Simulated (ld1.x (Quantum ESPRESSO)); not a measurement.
**How the radius of the model core shapes a PAW potential for Mg**

Aim: generate and test one potential in full, then change the radius of the model core and see what happens to hardness, ghosts and transferability.

Program: ld1.x (Quantum ESPRESSO) 7.5. Reference atom: PBEsol, non-relativistic, spherical and spin-unpolarised. All values are calculated.

3 further runs of the same task are left out: 2 that didn't finish, 1 set aside as unsound or not needed.

**1. The atom and the settings**

The settings as typed:

```json
{
  "element": "magnesium (Mg, Z = 12)",
  "type": "PAW",
  "frozen core": "[He]",
  "valence charge": "10",
  "reference configuration": "2s2 2p6 3s2 3p0",
  "partial waves": "2s (bound): rcut 1.00, rcutus 1.10 bohr; 3s (bound): rcut 1.00, rcutus 1.10 bohr; 2p (bound): rcut 1.05, rcutus 1.15 bohr; 3p (bound, empty): rcut 1.05, rcutus 1.15 bohr; 3d channel at 0.3 Ry: rcut 0.70, rcutus 1.00 bohr",
  "local potential": "all-electron potential smoothed inside 1.10 bohr (lloc = -1)",
  "core correction": "Bessel-smoothed model core inside 0.46 bohr",
  "augmentation charge": "BESSEL, radius 0.65 bohr"
}
```

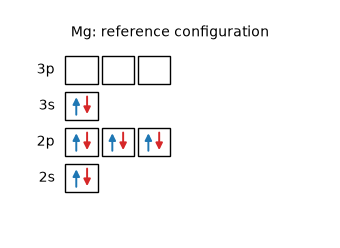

The outer shells as boxes. The arrows follow Hund's rule for the drawing; the calculation itself is spin-unpolarised.

The nodes and maxima of the atom's own shells, from an earlier all-electron run, set the scale for the radii.

All-electron outer shells of the reference configuration (PBEsol, non-relativistic, ld1.x):

```json
{"shell": "1s", "level (eV)": "-1254.19", "outermost node (bohr)": "–", "outermost maximum (bohr)": "0.09"}
{"shell": "2s", "level (eV)": "-79.30", "outermost node (bohr)": "0.18", "outermost maximum (bohr)": "0.55"}
{"shell": "2p", "level (eV)": "-46.59", "outermost node (bohr)": "–", "outermost maximum (bohr)": "0.48"}
{"shell": "3s", "level (eV)": "-4.67", "outermost node (bohr)": "0.91", "outermost maximum (bohr)": "2.56"}
{"shell": "3p", "level (eV)": "-1.31", "outermost node (bohr)": "0.96", "outermost maximum (bohr)": "3.50"}
```

**2. The first potential**

Mg.in

```
 &input
   title='Mg', zed=12., rel=0, dft='PBESOL', iswitch=3,
   config='[Ne] 3s2 3p0 3d-2',
   nld=3, rlderiv=1.25, eminld=-8.0, emaxld=5.0, deld=0.04
 /
 &inputp
   pseudotype=3, lpaw=.true., tm=.true., lloc=-1, rcloc=1.10,
   nlcc=.true., new_core_ps=.true., rcore=0.46,
   which_augfun='BESSEL', rmatch_augfun=0.65,
   file_pseudopw='Mg.UPF', file_wfcaegen='ae.wfc', file_wfcncgen='nc.wfc', file_beta='beta', file_chi='chi', file_wfcusgen='us.wfc'
 /
5
2S  1  0   2.00   0.00  1.00  1.10  0.0
3S  2  0   2.00   0.00  1.00  1.10  0.0
2P  2  1   6.00   0.00  1.05  1.15  0.0
3P  3  1   0.00   0.00  1.05  1.15  0.0
3D  3  2  -2.00   0.30  0.70  1.00  0.0
 &test
   configts(1)='2s2 2p6 3s2 3p0'
 /
```

Started as:

```
$ ld1.x < Mg.in > Mg.out
```

Output in Mg.out (without the banner and most projector matrices):

```text
     Program LD1 v.7.5

     !!!!!!!!!!!!!!!!!!! WARNING !!!!!!!!!!!!!!!!!!!!!!!
     Message from routine ld1_readin:
     US requires at least two energies per channel 3D
     !!!!!!!!!!!!!!!!!!!!!!!!!!!!!!!!!!!!!!!!!!!!!!!!!!!
     --------------------------- All-electron run ----------------------------

     Mg

     atomic number is 12.00
     dft =PBESOL   lsd =0 sic =0 latt =0  beta=0.20 tr2=1.0E-14
     Exchange-correlation= PBESOL
                           (   1   4  10   8   0   0   0)
     mesh =1129 r(mesh) = 100.99726 a.u. xmin = -7.00 dx = 0.01250
     1 Ry =  13.60569312 eV

     n l     nl                  e(Ry)          e(Ha)          e(eV)
     1 0     1S 1( 2.00)       -92.1814       -46.0907     -1254.1925
     2 0     2S 1( 2.00)        -5.8286        -2.9143       -79.3015
     2 1     2P 1( 6.00)        -3.4245        -1.7123       -46.5929
     3 0     3S 1( 2.00)        -0.3434        -0.1717        -4.6725
     3 1     3P 1( 0.00)        -0.0965        -0.0482        -1.3128

     final scf error:  3.7E-15 reached in  27 iterations

     Etot =    -399.035432 Ry,    -199.517716 Ha,   -5429.153628 eV

     Ekin =     398.206687 Ry,     199.103343 Ha,    5417.877978 eV
     Encl =    -956.933989 Ry,    -478.466995 Ha,  -13019.750194 eV
     Eh   =     191.391669 Ry,      95.695835 Ha,    2604.016321 eV
     Exc  =     -31.699799 Ry,     -15.849899 Ha,    -431.297733 eV

     normalization and overlap integrals

     s(1S/1S) =  1.000000  <r> =   0.1311  <r2> =    0.0232  r(max) =   0.0854
     s(2S/2S) =  1.000000  <r> =   0.7001  <r2> =    0.5903  r(max) =   0.5502
     s(2P/2P) =  1.000000  <r> =   0.6901  <r2> =    0.6124  r(max) =   0.4796
     s(3S/3S) =  1.000000  <r> =   3.1582  <r2> =   11.6948  r(max) =   2.5602
     s(3P/3P) =  1.000000  <r> =   4.5543  <r2> =   25.0788  r(max) =   3.4994

     ------------------------ End of All-electron run ------------------------

     --------------------- Generating PAW atomic setup --------------------

      Generating local potential from pseudized AE potential:
      Matching radius rcloc =   1.1000

      Local pseudo, rcloc= 1.094 Estimated cut-off energy=    20.20 Ry

      Computing core charge for nlcc:

       r > 0.46 : true rho core
      Core charge pseudized with two Bessel functions
      Integrated core pseudo-charge :   0.19
      Wfc-us  2S rcutus= 1.094  Estimated cut-off energy=    43.08 Ry
      Wfc-us  3S rcutus= 1.094  Estimated cut-off energy=    86.59 Ry
      Wfc-us  2P rcutus= 1.150  Estimated cut-off energy=    61.68 Ry
      Wfc-us  3P rcutus= 1.150  Estimated cut-off energy=   114.76 Ry
      Wfc-us  3D rcutus= 0.990  Estimated cut-off energy=   104.81 Ry

     Required augmentation: BESSEL   radius:    0.650000
     Suggested rho cutoff for augmentation: 231.09 Ry

     Estimated PAW energy = -140.225314 Ryd

     The PAW screened D coefficients
    -0.44741     0.20099     0.00000     0.00000     0.00000
     0.20099     0.00480     0.00000     0.00000     0.00000
     0.00000     0.00000    -3.87990    -0.53845     0.00000
     0.00000     0.00000    -0.53845    -0.17828     0.00000
     0.00000     0.00000     0.00000     0.00000    -0.20284

     The PAW descreened D coefficients (US)
    -0.44376    -0.53817     0.00000     0.00000     0.00000
    -0.53817    -0.34280     0.00000     0.00000     0.00000
     0.00000     0.00000     3.05439    -0.13439     0.00000
     0.00000     0.00000    -0.13439    -0.22890     0.00000
     0.00000     0.00000     0.00000     0.00000    -0.21468

     ------------------- End of pseudopotential generation -------------------

     [... the all-electron block is printed once more ...]


     Computing logarithmic derivative in   1.24778
     Computing logarithmic derivative in   1.24778
     Computing the partial wave expansion
     R is outside the sphere for l=    0 j= 0.00
     R is outside the sphere for l=    0 j= 0.00
     R is outside the sphere for l=    1 j= 0.00
     R is outside the sphere for l=    1 j= 0.00
     R is outside the sphere for l=    2 j= 0.00

     ---------------------- Testing the pseudopotential ----------------------

     Mg

     atomic number is 12.00   valence charge is 10.00
     dft = SLA  PW   PSX  PSC   lsd =0 sic =0 latt =0  beta=0.20 tr2=1.0E-14
     mesh =1129 r(mesh) = 100.99726 xmin = -7.00 dx = 0.01250

     n l     nl             e AE (Ry)        e PS (Ry)    De AE-PS (Ry)
     1 0     2S   1( 2.00)       -5.82855       -5.82855        0.00000
     2 1     2P   1( 6.00)       -3.42452       -3.42452        0.00000
     2 0     3S   1( 2.00)       -0.34342       -0.34342        0.00000
     3 1     3P   1( 0.00)       -0.09649       -0.09649        0.00000

     eps = 8.5E-16  iter =  1

     Etot =    -399.035432 Ry,    -199.517716 Ha,   -5429.153628 eV
     Etotps =  -140.225314 Ry,     -70.112657 Ha,   -1907.862587 eV

     Ekin =     130.452704 Ry,      65.226352 Ha,    1774.899464 eV
     Encl =    -337.480752 Ry,    -168.740376 Ha,   -4591.659545 eV
     Ehrt =      98.502532 Ry,      49.251266 Ha,    1340.195227 eV
     Ecxc =     -31.699799 Ry,     -15.849899 Ha,    -431.297734 eV
     (Ecc =      -0.336169 Ry,      -0.168085 Ha,      -4.573819 eV)

     ---------------------- End of pseudopotential test ----------------------
```

Run time: 2.3 s. Hardware: 1 thread, shared host. (Generation and the later configuration tests together.)

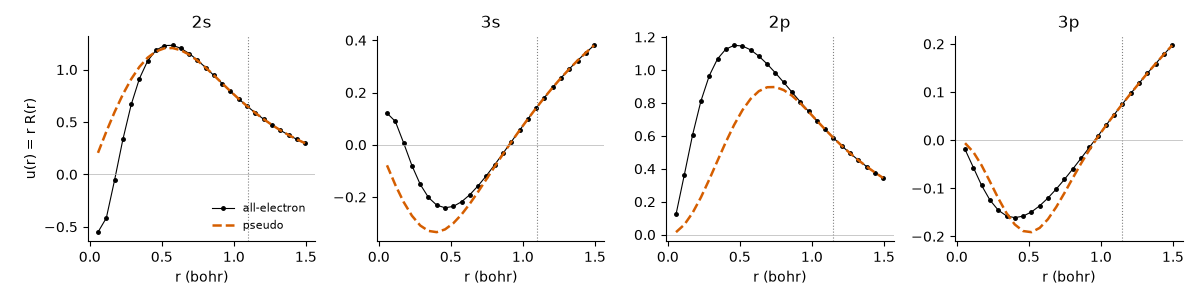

Bound waves of the atom and their pseudo partners (2s, 3s, 2p, 3p), with the matching radii dotted. The curves join 26 sampled radii.

**3. Testing the new file in other configurations**

Mg.test.in

```
 &input
   title='Mg', zed=12., rel=0, dft='PBESOL', iswitch=2,
   config='[Ne] 3s2 3p0 3d-2'
 /
 &test
   file_pseudo='Mg.UPF', nconf=8,
   configts(1)='2s2 2p6 3s2 3p0',
   configts(2)='2s2 2p6 3s1 3p0',
   configts(3)='2s2 2p6 3s0 3p0',
   configts(4)='2s2 2p6 3s1.5 3p0',
   configts(5)='2s2 2p6 3s0 3p1',
   configts(6)='2s2 2p6 3s1 3p1',
   configts(7)='2s2 2p5 3s2 3p0',
   configts(8)='2s2 2p6 3s0 3p2'
 /
```

Started as:

```
$ ld1.x < Mg.test.in > Mg.test.out
```

Mg.test.out, the pseudopotential blocks:

```text
     ---------------------- Testing the pseudopotential ----------------------

     Mg

     atomic number is 12.00   valence charge is 10.00
     dft =SLA  PW   PSX  PSC   lsd =0 sic =0 latt =0  beta=0.20 tr2=1.0E-14
     mesh =1129 r(mesh) = 100.99726 xmin = -7.00 dx = 0.01250

     n l     nl             e AE (Ry)        e PS (Ry)    De AE-PS (Ry)
     1 0     2S   1( 2.00)       -5.82855       -5.82855       -0.00000
     2 1     2P   1( 6.00)       -3.42452       -3.42452       -0.00000
     2 0     3S   1( 2.00)       -0.34342       -0.34342       -0.00000
     3 1     3P   1( 0.00)       -0.09649       -0.09649        0.00000

     eps = 2.7E-16  iter =  1

     Etot =    -399.035432 Ry,    -199.517716 Ha,   -5429.153631 eV
     Etotps =  -140.225314 Ry,     -70.112657 Ha,   -1907.862586 eV

     Ekin =     130.452704 Ry,      65.226352 Ha,    1774.899464 eV
     Encl =    -337.480752 Ry,    -168.740376 Ha,   -4591.659543 eV
     Ehrt =      98.502532 Ry,      49.251266 Ha,    1340.195227 eV
     Ecxc =     -31.699799 Ry,     -15.849899 Ha,    -431.297734 eV
     (Ecc =      -0.336169 Ry,      -0.168085 Ha,      -4.573819 eV)

     ---------------------- End of pseudopotential test ----------------------

     ---------------------- Testing the pseudopotential ----------------------

     Mg

     [...]
     n l     nl             e AE (Ry)        e PS (Ry)    De AE-PS (Ry)
     1 0     2S   1( 2.00)       -6.49363       -6.49351       -0.00011
     2 1     2P   1( 6.00)       -4.08882       -4.08867       -0.00015
     2 0     3S   1( 1.00)       -0.82999       -0.82998       -0.00001
     3 1     3P   1( 0.00)       -0.51562       -0.51561       -0.00001

     eps = 6.3E-16  iter = 10

     Etot =    -398.454147 Ry,    -199.227074 Ha,   -5421.244849 eV
     Etotps =  -139.644035 Ry,     -69.822018 Ha,   -1899.953889 eV
     dEtot_ae =       0.581285 Ry
     dEtot_ps =       0.581278 Ry,   Delta E=       0.000006 Ry

     [...]
     ---------------------- End of pseudopotential test ----------------------

     ---------------------- Testing the pseudopotential ----------------------

     Mg

     [...]
     n l     nl             e AE (Ry)        e PS (Ry)    De AE-PS (Ry)
     1 0     2S   1( 2.00)       -7.30086       -7.30093        0.00006
     2 1     2P   1( 6.00)       -4.89416       -4.89424        0.00007
     2 0     3S   1( 0.00)       -1.32338       -1.32345        0.00007
     3 1     3P   1( 0.00)       -0.93482       -0.93482        0.00001

     eps = 7.6E-15  iter =  8

     Etot =    -397.366911 Ry,    -198.683455 Ha,   -5406.452248 eV
     Etotps =  -138.556791 Ry,     -69.278396 Ha,   -1885.161180 eV
     dEtot_ae =       1.668521 Ry
     dEtot_ps =       1.668523 Ry,   Delta E=      -0.000002 Ry

     [...]
     ---------------------- End of pseudopotential test ----------------------

     ---------------------- Testing the pseudopotential ----------------------

     Mg

     [...]
     n l     nl             e AE (Ry)        e PS (Ry)    De AE-PS (Ry)
     1 0     2S   1( 2.00)       -6.14109       -6.14103       -0.00006
     2 1     2P   1( 6.00)       -3.73674       -3.73666       -0.00008
     2 0     3S   1( 1.50)       -0.57855       -0.57854       -0.00001
     3 1     3P   1( 0.00)       -0.29572       -0.29572       -0.00000

     eps = 3.6E-15  iter =  8

     Etot =    -398.805798 Ry,    -199.402899 Ha,   -5426.029303 eV
     Etotps =  -139.995683 Ry,     -69.997842 Ha,   -1904.738307 eV
     dEtot_ae =       0.229634 Ry
     dEtot_ps =       0.229630 Ry,   Delta E=       0.000004 Ry

     [...]
     ---------------------- End of pseudopotential test ----------------------

     ---------------------- Testing the pseudopotential ----------------------

     Mg

     [...]
     n l     nl             e AE (Ry)        e PS (Ry)    De AE-PS (Ry)
     1 0     2S   1( 2.00)       -6.62768       -6.62763       -0.00005
     2 1     2P   1( 6.00)       -4.22129       -4.22120       -0.00010
     2 0     3S   1( 0.00)       -0.88503       -0.88504        0.00001
     3 1     3P   1( 1.00)       -0.56917       -0.56917       -0.00000

     eps = 1.8E-15  iter = 10

     Etot =    -398.139075 Ry,    -199.069537 Ha,   -5416.958070 eV
     Etotps =  -139.328956 Ry,     -69.664478 Ha,   -1895.667013 eV
     dEtot_ae =       0.896357 Ry
     dEtot_ps =       0.896358 Ry,   Delta E=      -0.000001 Ry

     [...]
     ---------------------- End of pseudopotential test ----------------------

     ---------------------- Testing the pseudopotential ----------------------

     Mg

     [...]
     n l     nl             e AE (Ry)        e PS (Ry)    De AE-PS (Ry)
     1 0     2S   1( 2.00)       -5.98043       -5.98035       -0.00008
     2 1     2P   1( 6.00)       -3.57531       -3.57519       -0.00012
     2 0     3S   1( 1.00)       -0.41235       -0.41234       -0.00000
     3 1     3P   1( 1.00)       -0.15132       -0.15131       -0.00000

     eps = 8.3E-15  iter =  7

     Etot =    -398.781226 Ry,    -199.390613 Ha,   -5425.694988 eV
     Etotps =  -139.971109 Ry,     -69.985554 Ha,   -1904.403952 eV
     dEtot_ae =       0.254206 Ry
     dEtot_ps =       0.254205 Ry,   Delta E=       0.000001 Ry

     [...]
     ---------------------- End of pseudopotential test ----------------------

     ---------------------- Testing the pseudopotential ----------------------

     Mg

     [...]
     n l     nl             e AE (Ry)        e PS (Ry)    De AE-PS (Ry)
     1 0     2S   1( 2.00)       -7.60234       -7.59126       -0.01108  !
     2 1     2P   1( 5.00)       -5.22884       -5.21215       -0.01669  !
     2 0     3S   1( 2.00)       -1.03984       -1.04020        0.00036
     3 1     3P   1( 0.00)       -0.65931       -0.65846       -0.00085

     eps = 7.7E-15  iter = 24

     Etot =    -394.735771 Ry,    -197.367885 Ha,   -5370.653759 eV
     Etotps =  -135.931757 Ry,     -67.965878 Ha,   -1849.445770 eV
     dEtot_ae =       4.299661 Ry
     dEtot_ps =       4.293557 Ry,   Delta E=       0.006105 Ry

     [...]
     ---------------------- End of pseudopotential test ----------------------

     ---------------------- Testing the pseudopotential ----------------------

     Mg

     [...]
     n l     nl             e AE (Ry)        e PS (Ry)    De AE-PS (Ry)
     1 0     2S   1( 2.00)       -6.11747       -6.11739       -0.00008
     2 1     2P   1( 6.00)       -3.71109       -3.71095       -0.00014
     2 0     3S   1( 0.00)       -0.46669       -0.46670        0.00000
     3 1     3P   1( 2.00)       -0.19382       -0.19382       -0.00000

     eps = 7.7E-15  iter =  9

     Etot =    -398.514179 Ry,    -199.257090 Ha,   -5422.061629 eV
     Etotps =  -139.704063 Ry,     -69.852032 Ha,   -1900.770613 eV
     dEtot_ae =       0.521252 Ry
     dEtot_ps =       0.521250 Ry,   Delta E=       0.000002 Ry

     [...]
     ---------------------- End of pseudopotential test ----------------------
```

The tests as a table, with energies relative to 2s2 2p6 3s2 3p0.

| valence configuration | charge | ΔE all-electron (eV) | error AE − PS (meV) |
| --- | --- | --- | --- |
| 2s2 2p6 3s1 3p0 | +1 | 7.909 | +0.1 |
| 2s2 2p6 3s0 3p0 | +2 | 22.701 | 0.0 |
| 2s2 2p6 3s1.5 3p0 | +0.5 | 3.124 | +0.1 |
| 2s2 2p6 3s0 3p1 | +1 | 12.196 | 0.0 |
| 2s2 2p6 3s1 3p1 | 0 | 3.459 | 0.0 |
| 2s2 2p5 3s2 3p0 | +1 | 58.500 | +83 |
| 2s2 2p6 3s0 3p2 | 0 | 7.092 | 0.0 |

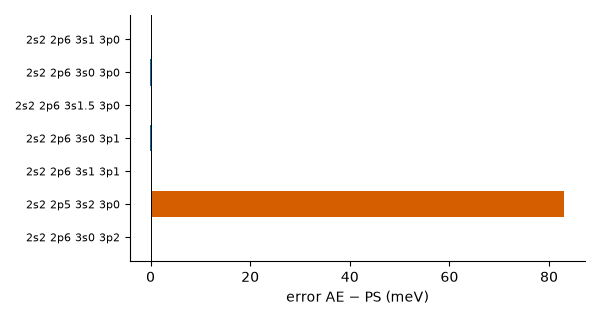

Error of the potential in each test configuration.

**4. Does it scatter like the atom?**

Taken from the files of the generation run. The phase is arctan(r·u′/u) with u = r·R, unwrapped, with energies in Ry. A pole is an energy at which the radial function vanishes at the test radius. The pseudo phase is shifted by a multiple of π to meet the all-electron one at the reference energy. Levels narrower than the energy grid can be missing from the poles. The last column is the largest difference on the grid between −1 and +1 Ry.

```tsv
channel	radius (bohr)	reference (Ry)	poles AE	poles PS	window around the reference with phases within 0.05 rad (Ry)	largest difference near zero (rad)
s	1.25	-0.34	-4.63	-4.64	below 4.2	0.000
p	1.25	-0.10	-2.30	-2.30	the whole range	0.000
d	1.25	0.30	none	none	the whole range	0.000
```

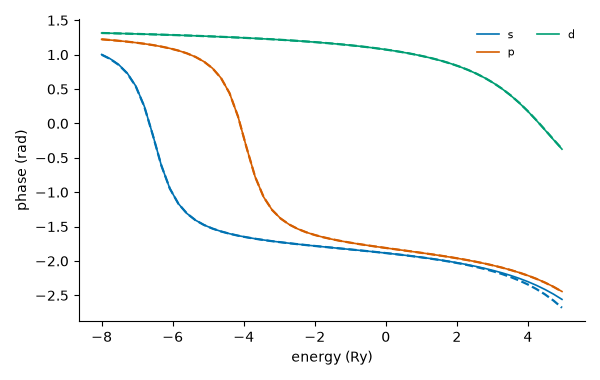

Phases by channel: all-electron solid, pseudo dashed.

**5. Plane-wave convergence, by spherical Bessel functions**

This step uses the generator's waves and projectors in a separate script. Basis: spherical Bessel functions vanishing at 20 bohr, q² up to the cutoff; potential fixed at the reference.

All-electron valence levels (Ry): 2s -5.8285, 3s -0.3434, 2p -3.4245, 3p -0.0965. The lowest levels of each channel (Ry) by cutoff; the last column sums, over occupied levels, occupation times the distance from the level at 400 Ry. A positive value at high cutoff is not a bound level.

| cutoff (Ry) | s #1 | s #2 | p #1 | p #2 | d #1 | f #1 | Σ f·Δε (mRy) |
| --- | --- | --- | --- | --- | --- | --- | --- |
| 8 | -4.8195 | -0.2529 | -1.3872 | -0.0272 | 0.0547 | 0.1085 | 14424.3 |
| 12 | -5.3536 | -0.2854 | -2.1834 | -0.0493 | 0.0547 | 0.1085 | 8513.6 |
| 18 | -5.6643 | -0.3092 | -2.8821 | -0.0668 | 0.0547 | 0.1085 | 3652.3 |
| 30 | -5.8011 | -0.3265 | -3.3222 | -0.0805 | 0.0547 | 0.1085 | 703.7 |
| 40 | -5.8255 | -0.3353 | -3.3957 | -0.0849 | 0.0547 | 0.1085 | 195.9 |
| 50 | -5.8281 | -0.3402 | -3.4187 | -0.0884 | 0.0547 | 0.1085 | 43.3 |
| 60 | -5.8282 | -0.3423 | -3.4233 | -0.0912 | 0.0547 | 0.1085 | 11.2 |
| 70 | -5.8283 | -0.3432 | -3.4239 | -0.0938 | 0.0547 | 0.1085 | 5.5 |
| 90 | -5.8286 | -0.3434 | -3.4242 | -0.0962 | 0.0547 | 0.1085 | 2.8 |
| 110 | -5.8286 | -0.3434 | -3.4245 | -0.0964 | 0.0547 | 0.1085 | 0.6 |
| 140 | -5.8286 | -0.3434 | -3.4246 | -0.0964 | 0.0547 | 0.1085 | 0.4 |
| 400 | -5.8287 | -0.3434 | -3.4246 | -0.0965 | 0.0547 | 0.1085 | 0.0 |

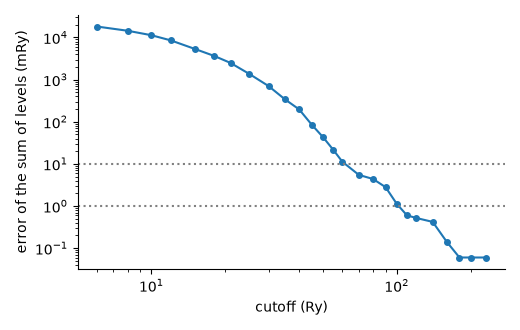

Occupation-weighted error of the valence levels against the cutoff; the dotted lines mark 10 and 1 mRy.

The sum stays within 10 mRy from 70 Ry and within 1 mRy from 110 Ry. The sum leaves out empty levels, which can need more. Ghost test: no level below the all-electron spectrum of its channel (s, p, d, f tested).

[end of part 1 of 2]
